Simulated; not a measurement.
# Ba on Cu(100): the work function

The potential energy of an electron, averaged over planes parallel to the surface, for a clean slab of Cu(100) and one with Ba on its upper face (PBE). Zero is each slab's Fermi level.

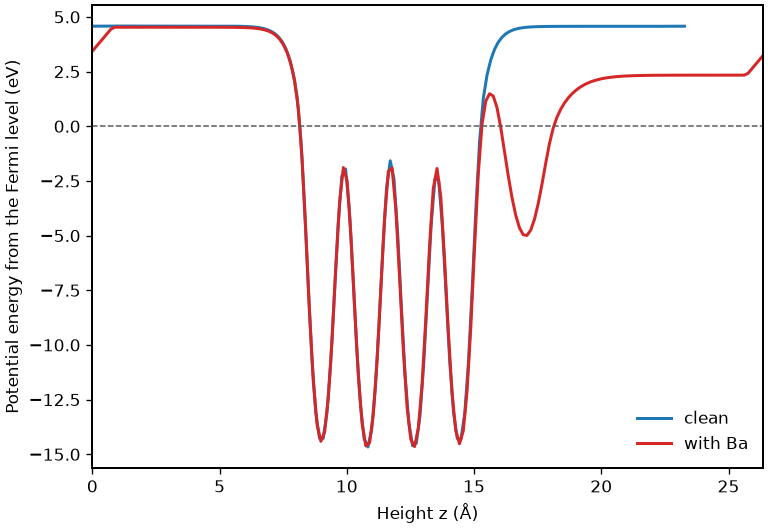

There is one Ba atom to 26.1 Å² of surface. Ba lowers the work function of the covered face from 4.57 to 2.34 eV; the bare lower face of the same slab stays at 4.53 eV. A drop means that the layer carries a dipole with its positive end outwards, of 0.32 e Å for each adsorbate. The slopes at the cell's edges are the counter-step of the dipole correction.

Values given without a source come from calculations.

Run times and hardware (PBE, cutoff 420 eV), all on 4 threads of Arm Neoverse V1, shared host:

| run | formula | atoms | k-mesh | wall time |
| --- | --- | --- | --- | --- |
| relaxation of atoms | Cu | 4 | 12×12×1 | 19 s |
| relaxation of atoms and DOS | BaCu16 | 17 | 6×6×1 | 6.5 min |
